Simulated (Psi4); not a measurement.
Run report: HfO2, excited-state calculation

The run: excited-state calculation of HfO2, SMILES [O]=[Hf]=[O]. Method and program: TDHF/def2-SVP, RHF, core potentials def2 (Psi4 1.11).

The geometry comes from this level: GFN2-xTB.

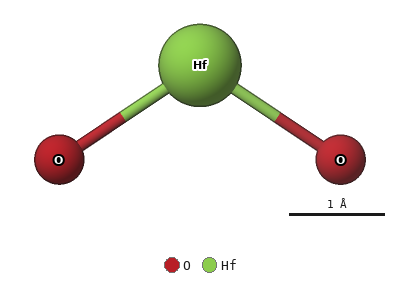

The structure as given in the input (ball-and-stick view, seen at a tilt). Sticks mark near contacts.

### Input file (input.inp)
```python
memory 1.6 GB

molecule {
  0 1
  O      0.694500     1.285540     0.417580
  Hf     0.334160    -0.459960     0.337050
  O     -1.028660    -0.825580    -0.754630
  symmetry c1
}

set basis def2-SVP
set reference rhf
set puream true
set scf_type pk
set save_jk true

from psi4.driver.procrouting.response.scf_response import tdscf_excitations
result, w = energy("scf", return_wfn=True)
states = tdscf_excitations(w, states=12, tda=False)
```

Machine: 1 thread of INTEL XEON PLATINUM @ 2.30GHz (Emerald Rapids), 24 GiB of memory available, shared host.

Launch command:
```bash
psi4 -n 1 input.inp input.out
```

### What the program printed
```
Psi4 1.11 release

   => Loading Basis Set <=

    Name: DEF2-SVP
    Role: ORBITAL
    Keyword: BASIS

    !!!  WARNING: ECP capability is in beta. Please check occupations closely.  !!!

         ---------------------------------------------------------
                                   SCF
                              RHF Reference
                        1 Threads,   1525 MiB Core
         ---------------------------------------------------------

  ==> Geometry <==

    Molecular point group: c1
    Full point group: Cs

    Geometry (in Angstrom), charge = 0, multiplicity = 1:

       Center              X                  Y                   Z               Mass
    ------------   -----------------  -----------------  -----------------  -----------------
         O            0.435202789967     1.649046473247    -0.000000000000    15.994914619570
         HF           0.106984791554    -0.104627724550    -0.000000000000   179.946557000000
         O           -1.638806894730    -0.471959927471     0.000000000000    15.994914619570

  Running in c1 symmetry.

  Rotational constants: A =      0.63147  B =      0.23953  C =      0.17366 [cm^-1]
  Rotational constants: A =  18930.99638  B =   7180.81105  C =   5206.07041 [MHz]
  Nuclear repulsion =   68.366085888964861

  Charge       = 0
  Multiplicity = 1
  Electrons    = 28
  Nalpha       = 14
  Nbeta        = 14

  ==> Algorithm <==

  SCF Algorithm Type is PK.
  DIIS enabled.
  MOM disabled.
  Fractional occupation disabled.
  Guess Type is SAD.
  Energy threshold   = 1.00e-06
  Density threshold  = 1.00e-06
  Integral threshold = 1.00e-12

  ==> Primary Basis <==

  Basis Set: DEF2-SVP
    Blend: DEF2-SVP
    Number of shells: 24
    Number of basis functions: 60
    Number of Cartesian functions: 67
    Spherical Harmonics?: true
    Max angular momentum: 3

  Core potential: DEF2-SVP
    Number of shells: 4
    Number of ECP primitives: 10
    Number of ECP core electrons: 60
    Max angular momentum: 3

  ==> Integral Setup <==

  Using in-core PK algorithm.
   Calculation information:
      Number of atoms:                   3
      Number of AO shells:              24
      Number of primitives:             43
      Number of atomic orbitals:        67
      Number of basis functions:        60

      Integral cutoff                 1.00e-12
      Number of threads:                 1

  Performing in-core PK
  Using 3350730 doubles for integral storage.
  We computed 42304 shell quartets total.
  Whereas there are 45150 unique shell quartets.

  ==> DiskJK: Disk-Based J/K Matrices <==

    J tasked:                  Yes
    K tasked:                  Yes
    wK tasked:                  No
    Memory [MiB]:             1144
    Schwarz Cutoff:          1E-12

  Minimum eigenvalue in the overlap matrix is 1.5038766290E-02.
  Reciprocal condition number of the overlap matrix is 3.9582840807E-03.
    Using symmetric orthogonalization.

  ==> Pre-Iterations <==

  SCF Guess: Superposition of Atomic Densities via on-the-fly atomic UHF (no occupation information).

   -------------------------
    Irrep   Nso     Nmo
   -------------------------
     A         60      60
   -------------------------
    Total      60      60
   -------------------------

  ==> Iterations <==

                        Total Energy        Delta E     RMS |[F,P]|

   @RHF iter SAD:  -195.67053592549095   -1.95671e+02   0.00000e+00
   @RHF iter   1:  -196.49426664593452   -8.23731e-01   1.75479e-02 DIIS/ADIIS
   @RHF iter   2:  -195.51705478507586    9.77212e-01   3.13302e-02 DIIS/ADIIS
   @RHF iter   3:  -197.03433357072385   -1.51728e+00   1.62574e-03 DIIS/ADIIS
   @RHF iter   4:  -197.04069947480224   -6.36590e-03   5.01880e-04 DIIS/ADIIS
   @RHF iter   5:  -197.04213138307051   -1.43191e-03   2.37053e-04 DIIS/ADIIS
   @RHF iter   6:  -197.04255757058957   -4.26188e-04   1.58709e-04 DIIS/ADIIS
   @RHF iter   7:  -197.04269609142807   -1.38521e-04   5.85774e-05 DIIS
   @RHF iter   8:  -197.04273810806455   -4.20166e-05   1.30113e-05 DIIS
   @RHF iter   9:  -197.04273990167772   -1.79361e-06   5.68638e-06 DIIS
   @RHF iter  10:  -197.04274022893506   -3.27257e-07   2.27397e-06 DIIS
   @RHF iter  11:  -197.04274029106341   -6.21284e-08   7.49603e-07 DIIS
  Energy and wave function converged.

  ==> Post-Iterations <==

    Orbital Energies [Eh]
    ---------------------

    Doubly Occupied:

       1A    -20.468773     2A    -20.468735     3A     -2.905886
       4A     -1.628549     5A     -1.609452     6A     -1.591851
       7A     -1.111513     8A     -1.080175     9A     -0.475479
      10A     -0.447705    11A     -0.429281    12A     -0.406685
      13A     -0.403081    14A     -0.381596

    Virtual:

      15A     -0.051300    16A      0.012649    17A      0.038129
      18A      0.071761    19A      0.143249    20A      0.161887
      21A      0.173598    22A      0.183160    23A      0.216822
      24A      0.262801    25A      0.291418    26A      0.292320
      27A      0.301211    28A      0.395011    29A      0.410153
      30A      0.679610    31A      0.754666    32A      0.823082
      33A      0.911013    34A      0.930841    35A      1.027143
      36A      1.033450    37A      1.094048    38A      1.181215
      39A      1.227322    40A      1.374317    41A      1.391800
      42A      1.446047    43A      1.446713    44A      1.512868
      45A      1.594767    46A      1.633221    47A      1.647088
      48A      1.801928    49A      3.072810    50A      3.091331
      51A      3.095301    52A      3.118689    53A      3.213141
      54A      3.279149    55A      3.279665    56A      3.400958
      57A      3.532258    58A      3.614252    59A     72.074200
      60A    707.044924

    Final Occupation by Irrep:
              A
    DOCC [    14 ]
    NA   [    14 ]
    NB   [    14 ]

  @RHF Final Energy:  -197.04274029106341

   => Energetics <=

    Nuclear Repulsion Energy =             68.3660858889648608
    One-Electron Energy =                -424.0000908340676347
    Two-Electron Energy =                 158.5912646540393780
    Total Energy =                       -197.0427402910634100

Computation Completed

Properties will be evaluated at   0.000000,   0.000000,   0.000000 [a0]

Properties computed using the SCF density matrix

 Multipole Moments:

 ------------------------------------------------------------------------------------
     Multipole            Electronic (a.u.)      Nuclear  (a.u.)        Total (a.u.)
 ------------------------------------------------------------------------------------

 L = 1.  Multiply by 2.5417464519 to convert [e a0] to [Debye]
 Dipole X            :         18.4218700          -15.7697935            2.6520765
 Dipole Y            :        -18.0162446           15.4223566           -2.5938879
 Dipole Z            :          0.0000006            0.0000000            0.0000006
 Magnitude           :                                                    3.7096852

 ------------------------------------------------------------------------------------

	total time  =          0 seconds =       0.00 minutes

******************************************************************************************
**********                               WARNING                                **********
**********       The names of excited state variables changed between 1.5       **********
**********     and 1.6. For a quick solution, remove the symmetry specifier     **********
**********   from the variable name. For full details, see 'Notes on Psivars'   **********
**********                        in the documentation.                         **********
******************************************************************************************

         ---------------------------------------------------------
                         TDSCF excitation energies
         ---------------------------------------------------------

  ==> Options <==

     Residual threshold  : 1.0000e-04
     Initial guess       : denominators
     Reference           : RHF
     Solver type         : RPA (Hamiltonian)

  ==> Requested Excitations <==

      12 singlet states with A symmetry

  ==> Seeking the lowest 12 singlet states with A symmetry

                        Generalized Hamiltonian Solver

  ==> Options <==

    Max number of iterations        = 60
    Eigenvector tolerance           = 1.0000e-04
    Max number of expansion vectors = 2400

  => Iterations <=
                              Max[D[value]]     Max[|R|]   # vectors
  HamiltonianSolver iter   1:   2.43992e-01  1.79577e-01     48
  HamiltonianSolver iter   2:   1.84076e-02  5.81054e-02     72
  HamiltonianSolver iter   3:   1.29867e-03  2.25914e-02     96
  HamiltonianSolver iter   4:   2.07593e-04  7.12180e-03    120
  HamiltonianSolver iter   5:   1.27249e-03  6.14324e-02    144
  HamiltonianSolver iter   6:   1.34373e-03  5.68784e-02    164
  HamiltonianSolver iter   7:   1.86175e-03  2.38703e-02    174
  HamiltonianSolver iter   8:   9.15502e-05  3.10705e-03    176
  HamiltonianSolver iter   9:   1.04098e-06  4.51168e-04    178
  HamiltonianSolver iter  10:   1.33204e-08  8.82612e-05    180      Converged

******************************************************************************************
**********                               WARNING                                **********
**********  Length-gauge rotatory strengths are **NOT** gauge-origin invariant  **********
******************************************************************************************

                                    Excitation Energy         Total Energy        Oscillator Strength             Rotatory Strength
     #   Sym: GS->ES (Trans)        au              eV              au          au (length)    au (velocity)    au (length)    au (velocity)
    ---- -------------------- --------------- --------------- --------------- --------------- --------------- --------------- ---------------
     1        A->A (1 A)       0.13546         3.68616        -196.90728       0.0066          0.0116          0.0000          0.0000
     2        A->A (1 A)       0.15240         4.14713        -196.89034       0.0255          0.0434          0.0000         -0.0000
     3        A->A (1 A)       0.15547         4.23069        -196.88727       0.0020          0.0000          0.0000          0.0000
     4        A->A (1 A)       0.17189         4.67742        -196.87085       0.0000          0.0000         -0.0000          0.0000
     5        A->A (1 A)       0.18789         5.11275        -196.85485       0.0195          0.0212          0.0000          0.0000
     6        A->A (1 A)       0.19774         5.38067        -196.84500       0.0000          0.0000         -0.0000         -0.0000
     7        A->A (1 A)       0.19997         5.44157        -196.84277       0.0025          0.0021         -0.0000         -0.0000
     8        A->A (1 A)       0.20928         5.69479        -196.83346       0.0035          0.0060         -0.0000         -0.0000
     9        A->A (1 A)       0.21439         5.83378        -196.82835       0.0037          0.0015         -0.0000         -0.0000
     10       A->A (1 A)       0.21497         5.84968        -196.82777       0.0180          0.0138          0.0000          0.0000
     11       A->A (1 A)       0.21825         5.93876        -196.82449       0.0195          0.0183         -0.0000         -0.0000
     12       A->A (1 A)       0.23043         6.27025        -196.81231       0.0000          0.0000          0.0000          0.0000

Contributing excitations and de-excitations
Only contributions with abs(coeff) > 1.00e-01 will be printed:

Excited State    1 (1 A):   0.13546 au   336.35 nm f = 0.0066
  Sums of squares: Xssq =  1.000688e+00; Yssq =  6.878394e-04; Xssq - Yssq =  1.000000e+00
     14a  ->  15a    -0.922507 (85.102%)
     14a  ->  17a    -0.322767 (10.418%)
     14a  ->  22a    -0.150381 ( 2.261%)

Excited State    2 (1 A):   0.15240 au   298.96 nm f = 0.0255
  Sums of squares: Xssq =  1.000798e+00; Yssq =  7.984661e-04; Xssq - Yssq =  1.000000e+00
     13a  ->  15a     0.914892 (83.703%)
     13a  ->  17a     0.349997 (12.250%)
     13a  ->  20a    -0.111864 ( 1.251%)
     13a  ->  22a     0.132809 ( 1.764%)

Excited State    3 (1 A):   0.15547 au   293.06 nm f = 0.0020
  Sums of squares: Xssq =  1.000354e+00; Yssq =  3.540802e-04; Xssq - Yssq =  1.000000e+00
     12a  ->  15a    -0.897019 (80.464%)
     12a  ->  17a    -0.388596 (15.101%)
     12a  ->  20a     0.106312 ( 1.130%)
     12a  ->  22a    -0.122693 ( 1.505%)

Excited State    4 (1 A):   0.17189 au   265.07 nm f = 0.0000
  Sums of squares: Xssq =  1.000623e+00; Yssq =  6.229082e-04; Xssq - Yssq =  1.000000e+00
     11a  ->  15a    -0.903877 (81.699%)
     11a  ->  17a    -0.363923 (13.244%)
     11a  ->  20a     0.114761 ( 1.317%)
     11a  ->  22a    -0.141927 ( 2.014%)
     13a  ->  18a    -0.107263 ( 1.151%)

Excited State    5 (1 A):   0.18789 au   242.50 nm f = 0.0195
  Sums of squares: Xssq =  1.000299e+00; Yssq =  2.990040e-04; Xssq - Yssq =  1.000000e+00
     10a  ->  15a     0.888342 (78.915%)
     10a  ->  17a     0.382177 (14.606%)
     10a  ->  20a    -0.124545 ( 1.551%)
     10a  ->  22a     0.132468 ( 1.755%)
     12a  ->  18a     0.133797 ( 1.790%)

Excited State    6 (1 A):   0.19774 au   230.43 nm f = 0.0000
  Sums of squares: Xssq =  1.003236e+00; Yssq =  3.235921e-03; Xssq - Yssq =  1.000000e+00
      9a  ->  21a    -0.124087 ( 1.540%)
     14a  ->  16a    -0.816108 (66.603%)
     14a  ->  19a    -0.524911 (27.553%)
     14a  ->  25a    -0.155883 ( 2.430%)

Excited State    7 (1 A):   0.19997 au   227.85 nm f = 0.0025
  Sums of squares: Xssq =  1.002694e+00; Yssq =  2.693721e-03; Xssq - Yssq =  1.000000e+00
     14a  ->  15a     0.283816 ( 8.055%)
     14a  ->  17a    -0.888095 (78.871%)
     14a  ->  22a     0.248689 ( 6.185%)
     14a  ->  24a    -0.124908 ( 1.560%)
     14a  ->  27a    -0.121282 ( 1.471%)

Excited State    8 (1 A):   0.20928 au   217.72 nm f = 0.0035
  Sums of squares: Xssq =  1.013066e+00; Yssq =  1.306606e-02; Xssq - Yssq =  1.000000e+00
     10a  ->  21a     0.207512 ( 4.306%)
     12a  ->  16a     0.669362 (44.805%)
     12a  ->  19a     0.546967 (29.917%)
     12a  ->  25a     0.169003 ( 2.856%)
     13a  ->  15a     0.102472 ( 1.050%)
     13a  ->  17a    -0.326452 (10.657%)
     13a  ->  22a     0.131391 ( 1.726%)
     14a  ->  21a    -0.144552 ( 2.090%)

Excited State    9 (1 A):   0.21439 au   212.53 nm f = 0.0037
  Sums of squares: Xssq =  1.004468e+00; Yssq =  4.468285e-03; Xssq - Yssq =  1.000000e+00
      9a  ->  15a    -0.162059 ( 2.626%)
     11a  ->  21a     0.105288 ( 1.109%)
     12a  ->  15a     0.239446 ( 5.733%)
     12a  ->  17a    -0.576405 (33.224%)
     12a  ->  22a     0.199363 ( 3.975%)
     12a  ->  27a    -0.101315 ( 1.026%)
     13a  ->  16a     0.585286 (34.256%)
     13a  ->  19a     0.363162 (13.189%)
     13a  ->  25a     0.117831 ( 1.388%)

Excited State   10 (1 A):   0.21497 au   211.95 nm f = 0.0180
  Sums of squares: Xssq =  1.005985e+00; Yssq =  5.985052e-03; Xssq - Yssq =  1.000000e+00
     12a  ->  16a    -0.340844 (11.617%)
     12a  ->  19a    -0.191178 ( 3.655%)
     13a  ->  15a     0.296443 ( 8.788%)
     13a  ->  17a    -0.788975 (62.248%)
     13a  ->  22a     0.266419 ( 7.098%)
     13a  ->  24a    -0.139574 ( 1.948%)
     13a  ->  27a    -0.122660 ( 1.505%)

Excited State   11 (1 A):   0.21825 au   208.77 nm f = 0.0195
  Sums of squares: Xssq =  1.000852e+00; Yssq =  8.522087e-04; Xssq - Yssq =  1.000000e+00
      9a  ->  15a     0.820270 (67.284%)
      9a  ->  17a     0.369664 (13.665%)
     13a  ->  16a     0.167579 ( 2.808%)
     14a  ->  18a     0.336939 (11.353%)

Excited State   12 (1 A):   0.23043 au   197.73 nm f = 0.0000
  Sums of squares: Xssq =  1.018333e+00; Yssq =  1.833327e-02; Xssq - Yssq =  1.000000e+00
     10a  ->  16a     0.457232 (20.906%)
     10a  ->  19a     0.544925 (29.694%)
     10a  ->  25a     0.153806 ( 2.366%)
     11a  ->  17a    -0.249586 ( 6.229%)
     11a  ->  22a     0.103180 ( 1.065%)
     12a  ->  21a     0.562935 (31.690%)
     12a  ->  26a     0.166788 ( 2.782%)
     13a  ->  18a    -0.147810 ( 2.185%)
     14a  ->  19a    -0.110847 ( 1.229%)

******************************************************************************************
**********                               WARNING                                **********
**********       The names of excited state variables changed between 1.5       **********
**********     and 1.6. For a quick solution, remove the symmetry specifier     **********
**********   from the variable name. For full details, see 'Notes on Psivars'   **********
**********                        in the documentation.                         **********
******************************************************************************************

    Psi4 run time: 0:00:03.80
```

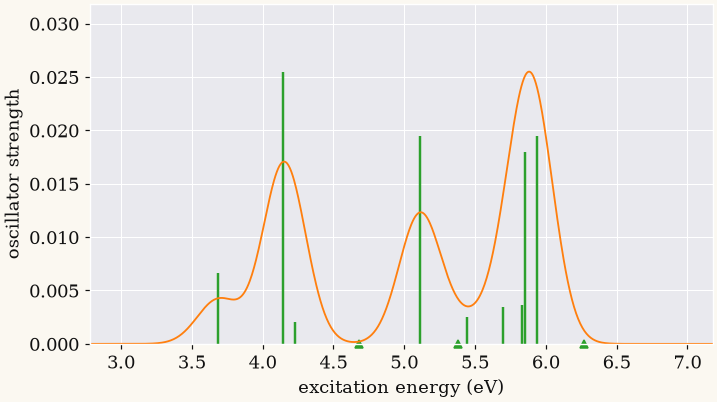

Computed excitations as sticks (degenerate states added up, dark ones marked on the axis), with a Gaussian envelope of 0.35 eV full width at half maximum, scaled to the tallest. Of the 12 states the lowest lies at 3.69 eV (f = 0.007); the strongest line is at 4.15 eV, or 299 nm (f = 0.025).

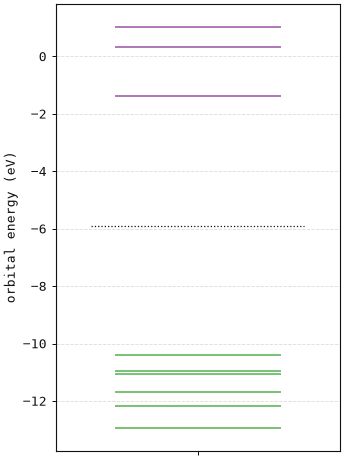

Orbital energies near the frontier; the dotted line parts filled from empty levels, and levels within 0.02 eV of each other stand side by side. Highest filled −10.38 eV, lowest empty −1.40 eV, 8.98 eV apart.

### Key numbers

```csv
quantity,value
outcome,converged
total energy,−197.042740 hartree
basis functions,60
HOMO,−10.38 eV
LUMO,−1.40 eV
dipole moment,9.43 D
lowest excitation,3.69 eV
wall time,4.8 s
peak memory,0.24 GiB
```
